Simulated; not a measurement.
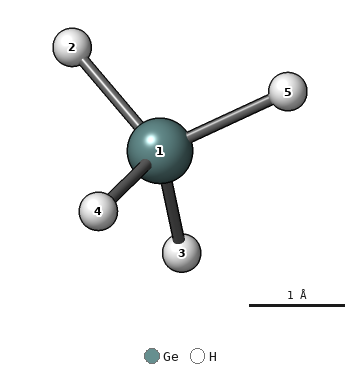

Figure 1. The structure as given in the input (ball-and-stick view, seen at a tilt; atoms are numbered from 1 in the order of the input). Sticks mark near contacts.

## Geometry relaxation of GeH4

- system: GeH4, SMILES [GeH4]
- method: PBE0/def2-SVP, RKS

The geometry comes from this level: PBE0-D4/def2-TZVP. Figures and captions count atoms from 1; the log counts them from 0 in places.

**Input file**
```yaml
basis:
  gaussian: {orbitals: def2-SVP}
crystal:
  periodic: [false, false, false]
  atoms:
    - {symbol: Ge, position_ang: [0.000100, 0.000100, -0.000000]}
    - {symbol: H, position_ang: [1.148100, -0.756300, 0.680600]}
    - {symbol: H, position_ang: [-1.238800, -0.030000, 0.904200]}
    - {symbol: H, position_ang: [-0.329200, -0.669100, -1.340600]}
    - {symbol: H, position_ang: [0.419800, 1.455400, -0.244100]}
hamiltonian: {xc: pbe0}
relax: {}
```

Machine: 1 thread of Arm Neoverse V2, 24 GiB of memory available, shared host.

Run as:
```bash
dft run run.yaml --threads 1 --pin off --max-ram 3480MiB --events-out events.jsonl --progress --plain --runs-dir runs
```

**The program's output**
```
The last accepted step is kept in runs//last_step.txt (removed where the run ends without a failure and the disk answers)
Functional definition: PBE0
  name "PBE0"
  parameter a = 0.25
  parameter kappa = 0.804
  parameter beta = 0.06672455060314922
  exchange = (1 - a)*pbe_x(kappa = kappa, mu = beta*pi^2/3) + a*exact_x
  correlation = pbe_c(beta = beta)
566 factors; integrals over basis functions are off by at most 2.9e-4 eV
mean field evaluation 1: about -56568.3305 eV, gradient 1.3e1 eV
mean field evaluation 2: about -56568.4520 eV, gradient 1.1e1 eV
mean field evaluation 4: about -56568.5402 eV, gradient 1.7e-1 eV
mean field evaluation 8: about -56568.5393 eV, gradient 3.5e-4 eV
mean field -56568.53932268 eV, -2078.8554765753 hartree, gradient 1.7e-5 eV, S^2 0.000000; 0 other end points of the search recorded, 0 dependent functions left out
the calculation of the forces begins
reference -56568.53934454 eV, -2078.8554773787 hartree; 18, 18 occupied and 34, 34 virtual orbitals, 566 factors
relax step   1: F+E_penalty+E_count = -56568.53932268 eV  Δ(F+E_penalty+E_count) = +0.000e0 eV  max|allowed force component| = 4.801e-2 eV/Å  Δτ_max = 0.0000 Å  (18 SCF iters, accepted)
these checks for a lower state are left out or cut short: starts, cluster_reference, orbital_swaps, neighbouring_geometries, increment
566 factors; integrals over basis functions are off by at most 2.9e-4 eV
mean field -56568.53962710 eV, -2078.8554877625 hartree, gradient 4.4e-5 eV, S^2 0.000000; 0 other end points of the search recorded, 0 dependent functions left out
the calculation of the forces begins
reference -56568.53964896 eV, -2078.8554885660 hartree; 18, 18 occupied and 34, 34 virtual orbitals, 566 factors
relax step   2: F+E_penalty+E_count = -56568.53962710 eV  Δ(F+E_penalty+E_count) = -3.044e-4 eV  max|allowed force component| = 5.913e-3 eV/Å  Δτ_max = 0.0028 Å  (15 SCF iters, accepted)
566 factors; integrals over basis functions are off by at most 2.9e-4 eV
mean field evaluation 16: about -56568.5396 eV, gradient 4.4e-5 eV
mean field -56568.53962710 eV, -2078.8554877625 hartree, gradient 4.4e-5 eV, S^2 0.000000; 1 other end points of the search recorded, 0 dependent functions left out
the calculation of the forces begins
reference -56568.53964896 eV, -2078.8554885660 hartree; 18, 18 occupied and 34, 34 virtual orbitals, 566 factors
Total energy: -56568.53964896 eV, -2078.8554885660 hartree
Atom 0 at    -0.000030    -0.000022     0.000038 Å, force     0.000110     0.000396    -0.000242 eV/Å
Atom 1 at     1.150219    -0.757418     0.681744 Å, force     0.004439    -0.003279     0.002791 eV/Å
Atom 2 at    -1.241050    -0.029968     0.905831 Å, force    -0.004732    -0.000257     0.003458 eV/Å
Atom 3 at    -0.329718    -0.670121    -1.343002 Å, force    -0.001364    -0.002773    -0.005068 eV/Å
Atom 4 at     0.420580     1.457629    -0.244512 Å, force     0.001547     0.005913    -0.000939 eV/Å
Dipole moment:    -0.000026    -0.000038     0.000018 e Å
```

**Trajectory as extended XYZ (Å, eV, eV/Å), 2 frames, from step=1 to step=2**
```
5
Properties=species:S:1:pos:R:3:forces:R:3 step=1 energy=-56568.53932
Ge    0.0001    0.0001    0.0000   -0.0011   0.0004  -0.0007
H     1.1481   -0.7563    0.6806    0.0402  -0.0256   0.0234
H    -1.2388   -0.0300    0.9042   -0.0426  -0.0007   0.0311
H    -0.3292   -0.6691   -1.3406   -0.0109  -0.0222  -0.0457
H     0.4198    1.4554   -0.2441    0.0143   0.0480  -0.0082
5
Properties=species:S:1:pos:R:3:forces:R:3 step=2 energy=-56568.53963
Ge    0.0000    0.0000    0.0000    0.0001   0.0004  -0.0002
H     1.1502   -0.7574    0.6817    0.0044  -0.0033   0.0028
H    -1.2410   -0.0300    0.9058   -0.0047  -0.0003   0.0035
H    -0.3297   -0.6701   -1.3430   -0.0014  -0.0028  -0.0051
H     0.4206    1.4576   -0.2445    0.0015   0.0059  -0.0009
```

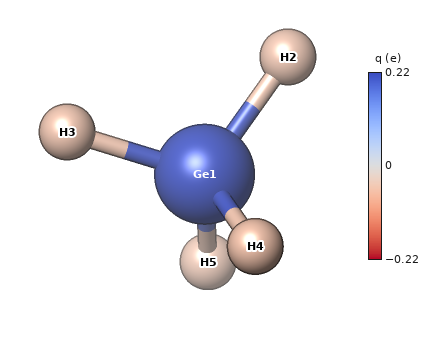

Figure 2. Mulliken charges, as the colour of each atom (ball-and-stick view, seen at a tilt; atoms are numbered from 1 in the order of the input). By element: Ge +0.21 and H −0.05 e.

**Key numbers**

- outcome: converged
- total energy: −2078.855489 hartree
- basis functions: 52
- largest force: 0.006 eV/Å
- SCF solution under orbital rotations: stable
- dipole moment: 0.00 D
- wall time: 2.5 s
- peak memory: 0.095 GiB
